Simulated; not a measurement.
**singlet CH2 at 6 levels**

Wanted: a comparison of 6 runs (SVWN5/3-21G, r2SCAN0/3-21G, B2PLYP/cc-pVDZ, PBE/cc-pVDZ, BCCD(T)/cc-pVDZ, CCSD/3-21G) of singlet CH2. 

The results are computed with an electronic-structure code.

61 further runs of the same task are left out: 2 that didn't finish, 59 set aside as unsound or not needed.

## Step 1: The molecule

The species is CH2 (3 atoms), meant as a singlet with charge 0. SMILES of the parent species: `[CH2]`. Geometry: relaxed at GFN2-xTB. That shape belongs to the parent species and isn't relaxed for this state.

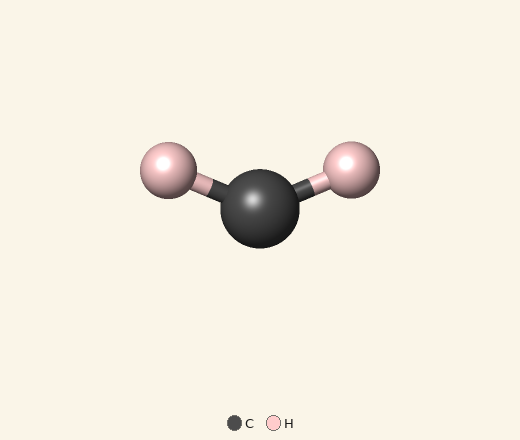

The structure, seen from a chosen angle (carbon dark grey, hydrogen pink).

## Step 2: The energy at SVWN5/3-21G (run 1)

File in.yaml:

```yaml
crystal:
  periodic: [false, false, false]
  atoms:
    - symbol: C
      position_ang: [0.161210, -0.206190, 0.067950]
    - symbol: H
      position_ang: [0.548430, 0.731710, 0.380840]
    - symbol: H
      position_ang: [-0.709640, -0.525520, -0.448790]
basis:
  gaussian: {orbitals: 3-21G.json}
accuracy: high
hamiltonian: {xc: {name: SVWN5}}
```

The basis set 3-21G is read from a file made from the Basis Set Exchange's data (not shown).

Command:

```sh
$ dft run in.yaml --threads 1 --pin off --max-ram 2610MiB --events-out events.jsonl --progress --plain --runs-dir runs
```

Output:

```text
Warning: RAYON_NUM_THREADS=1 ignored (pool sized by the plan → 1); use --threads N
Functional definition: SVWN5
  name "SVWN5"
  exchange = slater_x
  correlation = vwn5_c
250 factors; integrals over basis functions are off by at most 3.3e-9 eV
mean field evaluation 1: about -1045.6633 eV, gradient 2.2e1 eV
mean field evaluation 2: about -1043.8811 eV, gradient 2.2e1 eV
mean field evaluation 4: about -1045.0216 eV, gradient 9.2e0 eV
mean field evaluation 8: about -1046.8463 eV, gradient 3.5e0 eV
mean field evaluation 16: about -1046.8906 eV, gradient 1.7e-8 eV
mean field -1046.89055667 eV, -38.4725183499 hartree, gradient 1.7e-8 eV, S^2 0.000000; 3 other end points of the search recorded, 0 dependent functions left out
reference -1046.89055797 eV, -38.4725183976 hartree; 4, 4 occupied and 9, 9 virtual orbitals, 250 factors
Total energy: -1046.89055797 eV, -38.4725183976 hartree
```

Wall time 0.3 s (1 thread of Arm Neoverse V2, shared host).

## Step 3: A single-point energy at r2SCAN0/3-21G (run 2)

File molecule.yaml:

```yaml
basis:
  gaussian: {orbitals: 3-21G.json}
crystal:
  periodic: [false, false, false]
  atoms:
    - symbol: C
      position_ang: [0.161210, -0.206190, 0.067950]
    - symbol: H
      position_ang: [0.548430, 0.731710, 0.380840]
    - symbol: H
      position_ang: [-0.709640, -0.525520, -0.448790]
hamiltonian: {xc: {name: r2SCAN0}}
accuracy: high
```

The basis set 3-21G is read from a file made from the Basis Set Exchange's data (not shown).

Command:

```sh
$ dft run molecule.yaml --threads 1 --pin off --max-ram 2610MiB --events-out events.jsonl --progress --plain --runs-dir runs
```

Output:

```text
Warning: RAYON_NUM_THREADS=1 ignored (pool sized by the plan → 1); use --threads N
Functional definition: r2SCAN0
  name "r2SCAN0"
  parameter a = 0.25
  parameter k0 = 0.174
  parameter k1 = 0.065
  parameter a1 = 4.9479
  exchange = (1 - a)*r2scan_x(k0 = k0, k1 = k1, a1 = a1) + a*exact_x
  correlation = r2scan_c
250 factors; integrals over basis functions are off by at most 3.3e-9 eV
mean field evaluation 1: about -1056.6407 eV, gradient 1.3e1 eV
mean field evaluation 2: about -1056.8780 eV, gradient 7.6e0 eV
mean field evaluation 4: about -1057.0230 eV, gradient 2.1e-1 eV
mean field evaluation 8: about -1057.0104 eV, gradient 3.5e-3 eV
mean field evaluation 16: about -1057.0104 eV, gradient 3.9e-8 eV
mean field -1057.01043203 eV, -38.8444169096 hartree, gradient 1.8e-8 eV, S^2 0.000000; 0 other end points of the search recorded, 0 dependent functions left out
reference -1057.01043222 eV, -38.8444169167 hartree; 4, 4 occupied and 9, 9 virtual orbitals, 250 factors
Total energy: -1057.01043222 eV, -38.8444169167 hartree
```

Wall time 0.8 s (1 thread of Arm Neoverse V2, shared host).

Runs 3 to 5 aren't shown in full; the table further down has their settings and results.

## Step 4: A single-point energy at CCSD/3-21G (run 6)

File input.yaml:

```yaml
crystal:
  periodic: [false, false, false]
  atoms:
    - symbol: C
      position_ang: [0.161210, -0.206190, 0.067950]
    - symbol: H
      position_ang: [0.548430, 0.731710, 0.380840]
    - symbol: H
      position_ang: [-0.709640, -0.525520, -0.448790]
basis:
  gaussian: {orbitals: 3-21G.json}
magnetization: {spin_polarized: false}
correlation: {method: ccsd, frozen_orbitals: {C: 1, H: 0}}
accuracy: high
scf: {omitted_lower_state_checks: [cluster_reference, increment]}
```

The basis set 3-21G is read from a file made from the Basis Set Exchange's data (not shown).

Command:

```sh
$ dft run input.yaml --threads 1 --pin off --max-ram 2610MiB --events-out events.jsonl --progress --plain --runs-dir runs
```

Output:

```text
Warning: RAYON_NUM_THREADS=1 ignored (pool sized by the plan → 1); use --threads N
Functional definition: HF
  name "HF"
  exchange = exact_x
  correlation = 0
these checks for a lower state are left out or cut short: cluster_reference, increment
250 factors; integrals over basis functions are off by at most 3.3e-9 eV
mean field evaluation 1: about -1050.9891 eV, gradient 8.8e0 eV
mean field evaluation 2: about -1050.9853 eV, gradient 8.8e0 eV
mean field evaluation 4: about -1051.2274 eV, gradient 4.1e-1 eV
mean field evaluation 8: about -1051.2292 eV, gradient 2.0e-4 eV
mean field -1051.22920536 eV, -38.6319607482 hartree, gradient 1.2e-8 eV, S^2 0.000000; 0 other end points of the search recorded, 0 dependent functions left out; unrestricted orbitals would lower it
1 core orbitals not correlated: weight in the atoms' cores, before any rotation towards them, 1.000 or more for the frozen orbitals, at most 0.000 for the correlated occupied ones
reference -1051.22920536 eV, -38.6319607482 hartree; 3, 3 occupied and 9, 9 virtual orbitals, 250 factors
second order -1.71781568 eV of doubles, -0.00000000 eV of singles
cycle   1  -2.04408635 eV  change   -3.3e-1 eV  update   4.6e-2
cycle   2  -2.20559916 eV  change   -1.6e-1 eV  update   2.7e-2
cycle   3  -2.24500811 eV  change   -3.9e-2 eV  update   1.7e-2
cycle   4  -2.27382671 eV  change   -2.9e-2 eV  update   1.1e-2
cycle   5  -2.28366235 eV  change   -9.8e-3 eV  update   4.7e-3
cycle   6  -2.28769378 eV  change   -4.0e-3 eV  update   1.4e-3
cycle   7  -2.28757906 eV  change    1.1e-4 eV  update   3.8e-4
cycle   8  -2.28755060 eV  change    2.8e-5 eV  update   8.5e-5
cycle   9  -2.28757583 eV  change   -2.5e-5 eV  update   1.7e-5
cycle  10  -2.28756470 eV  change    1.1e-5 eV  update   3.2e-6
cycle  11  -2.28756554 eV  change   -8.4e-7 eV  update   7.6e-7
cycle  12  -2.28756586 eV  change   -3.2e-7 eV  update   2.1e-7
cycle  13  -2.28756574 eV  change    1.2e-7 eV  update   4.6e-8
cycle  14  -2.28756596 eV  change   -2.3e-7 eV  update   4.4e-8
cycle  15  -2.28756576 eV  change    2.1e-7 eV  update   1.2e-7
cycle  16  -2.28756524 eV  change    5.1e-7 eV  update   9.8e-8
cycle  17  -2.28756513 eV  change    1.1e-7 eV  update   1.4e-8
cycle  18  -2.28756518 eV  change   -5.2e-8 eV  update   1.2e-8
cycle  19  -2.28756520 eV  change   -2.0e-8 eV  update   3.8e-9
cycle  20  -2.28756520 eV  change  -4.2e-10 eV  update  4.5e-10
Total energy: -1053.51677057 eV, -38.7160272190 hartree
Checks for a lower state left out: cluster_reference, increment
```

Run time: 0.12 s. Hardware: 1 thread of Arm Neoverse V2, shared host.

## Step 5: All runs side by side

```tsv
run	level	frozen core orbitals	energy (Eh)	wall time
1	SVWN5/3-21G	–	-38.472518	0.3 s
2	r2SCAN0/3-21G	–	-38.844417	0.8 s
3	B2PLYP/cc-pVDZ	1	-39.059574	0.56 s
4	PBE/cc-pVDZ	–	-39.037974	0.58 s
5	BCCD(T)/cc-pVDZ	1	-38.997489	0.26 s
6	CCSD/3-21G	1	-38.716027	0.12 s
```

## Step 6: What came out

| quantity | value |
| --- | --- |
| run 6: total energy | -38.71603 Eh |
| run 6: correlation energy (1 core orbital frozen) | -84.1 mEh |
| run 6: T1 diagnostic | 0.008 |

Totals of different functionals can't be ranked against each other. In runs 3, 5, 6 the log says that unrestricted orbitals would lower the reference, so the values rest on an unstable closed-shell determinant (other closed-shell runs at this shape may share the fault). All runs together took 2.6 s, the longest 0.8 s.
